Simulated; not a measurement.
## Electronic structure of Be2As2Pt in real space

```xyz
15
Lattice="3.8389 0.0000 0.0000 -1.9194 3.3246 0.0000 0.0000 0.0000 18.3560" Properties=species:S:1:pos:R:3 pbc="T T T"
Be    0.0000    2.2164    0.9209
Be    0.0000    0.0000    7.0395
Be    1.9195    1.1082   13.1583
Be    0.0000    2.2164    5.1977
Be    0.0000    0.0000   11.3164
Be    1.9195    1.1082   17.4350
As    1.9195    1.1082    1.7339
As    0.0000    2.2164    7.8527
As    0.0000    0.0000   13.9713
As    0.0000    0.0000    4.3847
As    1.9195    1.1082   10.5033
As    0.0000    2.2164   16.6221
Pt    0.0000    0.0000    0.0000
Pt    1.9195    1.1082    6.1186
Pt    0.0000    2.2164   12.2374
```

Space group R-3m; a cell that goes back to a database of computed crystals (as listed there, or changed since), not necessarily the ambient phase; started from the Bi2Te2S-166 prototype, which need not be the ambient phase.

Level of theory: DFT, r2SCAN+rVV10, plane waves, PAW.

The density is the valence pseudo-density of a PAW calculation; it isn't the true density close to the nuclei.

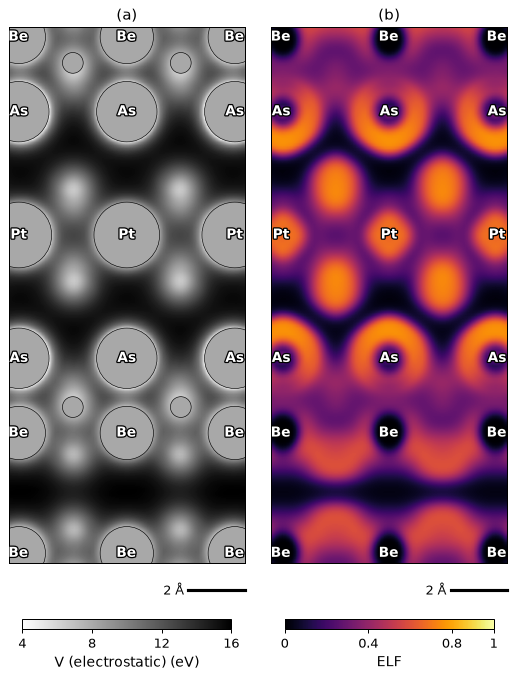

Figure 1. (a) electrostatic potential (local pseudopotential plus Hartree) felt by an electron; (b) ELF on the (100) plane of the conventional cell. Grey discs cover the atomic cores in the potential map.

Read the bonding off the picture.

Answer. Atoms in the plane: Be, As and Pt.
Be–As (2.65 Å): the ELF is about 0.35 at the midpoint.
The features right at Pt lie inside the PAW spheres, where the map follows smoothed inner orbitals and isn't to be read closely.
Outside the cores the potential energy rises away from the atoms and is highest about 2.1 Å from the nearest atoms; its zero is arbitrary.

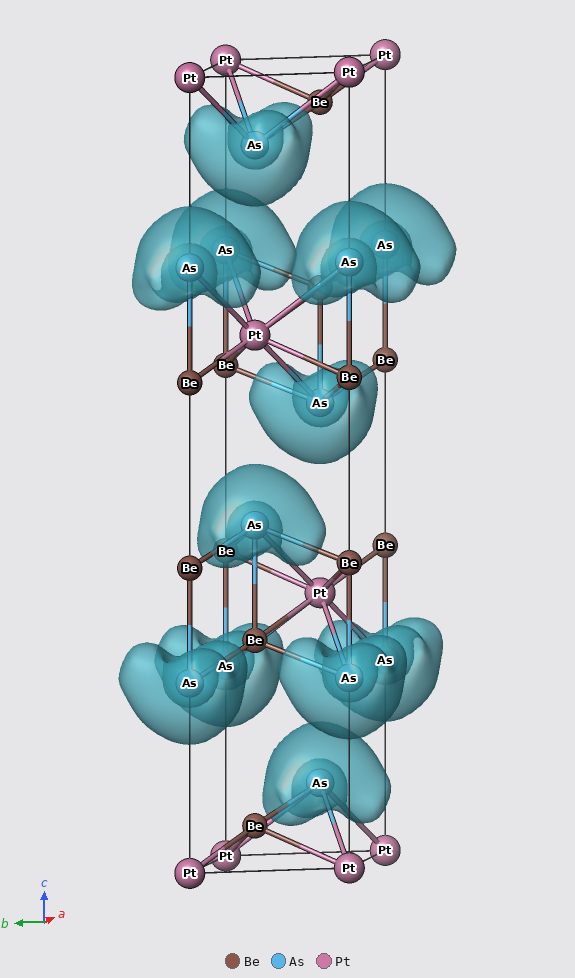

Figure 2. Isosurface of the ELF at 0.55 (cyan), seen at an oblique angle. Only the valence region is drawn (cores and ρ < 0.01 e/Å³ removed). Sticks mark near contacts.

Identify the bonds, lone pairs and shells in this picture.

Answer. The surface consists of six regions wrapped around As (the valence shell of each), counted in one cell of 15 atoms. Any copies at cell faces, edges or corners count once.


Be–As (2.36 Å): the ELF peaks at about 0.75 between the atoms. Be–Pt (2.40 Å): the ELF is about 0.40 at the midpoint.

Timing: the r2SCAN+rVV10 relaxation behind this (5 atoms in its input) took 3.7 min (wall time) on 2 threads of Intel Xeon at 2.5 GHz (Skylake/Cascade Lake), with a peak memory of 0.79 GiB. The command was `dft run input.yaml --threads 2 --pin off --max-ram 2211MiB --backend cpu --events-out ev --progress --plain --runs-dir out`. The host was shared with other jobs. The program was a development build.
